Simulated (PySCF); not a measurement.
Input

```
{"job": {"kind": "nmr", "xc": "BP86", "basis": "pcSseg-1", "pop": false}, "charge": 0, "multiplicity": 1}
C     -2.817669    -0.550347    -0.001575
C     -1.686653     0.336322     0.459137
O     -1.860235     1.309527     1.156987
C     -0.350337    -0.085736    -0.015855
C      0.770790     0.535885     0.364331
B      2.220368     0.136117    -0.110288
O      3.328380     0.808157     0.348261
O      2.343096    -0.941280    -0.910574
H     -3.764305    -0.194867     0.396354
H     -2.638782    -1.570456     0.332317
H     -2.856001    -0.552922    -1.089185
H     -0.308522    -0.931628    -0.686751
H      0.654502     1.372127     1.044681
H      3.725537     1.516353    -0.143497
H      3.239828    -1.187251    -1.144344
```

Command:

```sh
OMP_NUM_THREADS=1 python ens_run.py task.json out
```

Geometry: GFN2-xTB; a saddle point, not a minimum.

Theory: BP86/pcSseg-1, SCF density, gas phase, non-relativistic in PySCF 2.14.0.

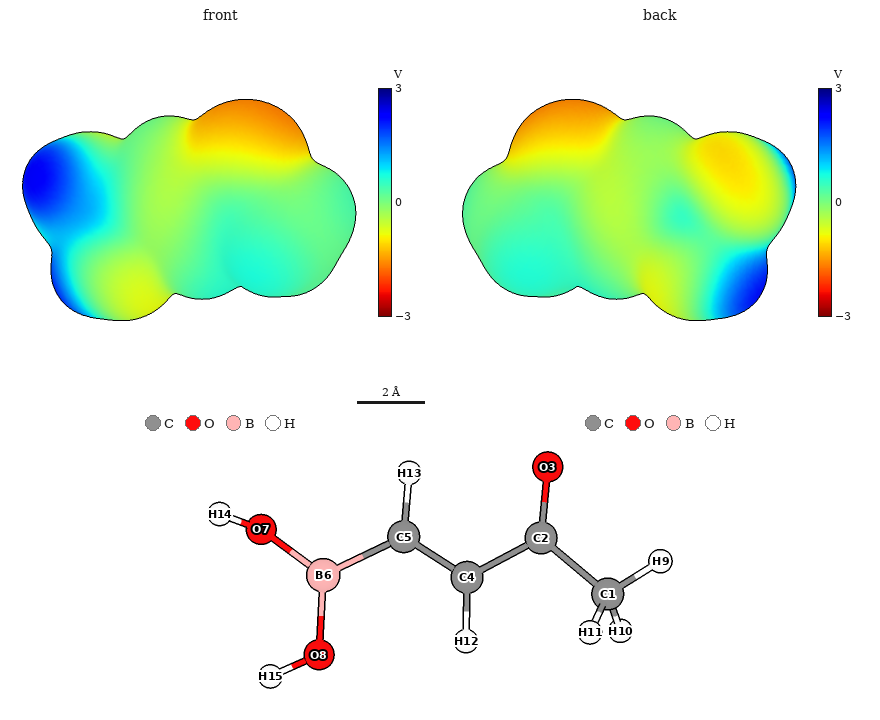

C$_{4}$H$_{7}$BO$_{3}$. The molecular electrostatic potential painted on the density surface at 0.001 e/bohr³, seen from the front and from behind; red is negative and blue positive. The bare structure is drawn below in the same view.

> Which sites attract a positive test charge, and which a negative one?

A positive charge is drawn to the negative regions and a negative charge to the positive ones. The most negative region (about −1.6 V, or −37 kcal/mol for a unit charge) lies over O3, the most positive (about +2.2 V, or +51 kcal/mol for a unit charge) over H14. O3 is a likely acceptor of a hydrogen bond.

Time and hardware: the BP86/pcSseg-1 NMR shielding run behind this (15 atoms in its input) took 20 s (wall time) on one thread of AMD EPYC 9R45, with a peak memory of 0.64 GiB. The host was shared with other jobs.
